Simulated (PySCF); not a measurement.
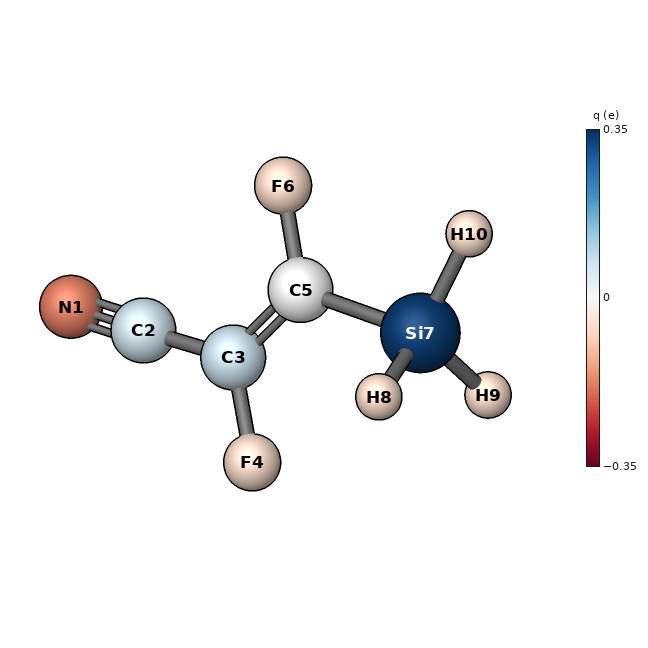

Atoms are coloured by their Hirshfeld charges. Computed geometry: GFN2-xTB optimisation. No frequency run is at hand to confirm it as a minimum. Method: PBE0/pcSseg-1, gas phase (PySCF 2.14.0).

### Which atom carries the highest charge (most positive or least negative)?

Si7 (0.33 e).

### And the lowest?

N1 (−0.18 e).

List the Hirshfeld charges.

| atom | value (e) |
| --- | --- |
| N1 | −0.18 |
| C2 | 0.07 |
| C3 | 0.07 |
| F4 | −0.06 |
| C5 | 0.00 |
| F6 | −0.06 |
| Si7 | 0.33 |
| H8 | −0.06 |
| H9 | −0.06 |
| H10 | −0.06 |

The geometry is semi-empirical. Around Si such bond lengths and angles can be off by a tenth of an ångström or more and by several degrees, and values that hang on the shape move with them.

Cost: the PBE0/pcSseg-1 NMR shielding run behind this (10 atoms in its input) needed 19 s (wall time) on one thread of Intel Xeon Platinum 8259CL, with a peak memory of 0.69 GiB. The host was shared, so the time is rough.
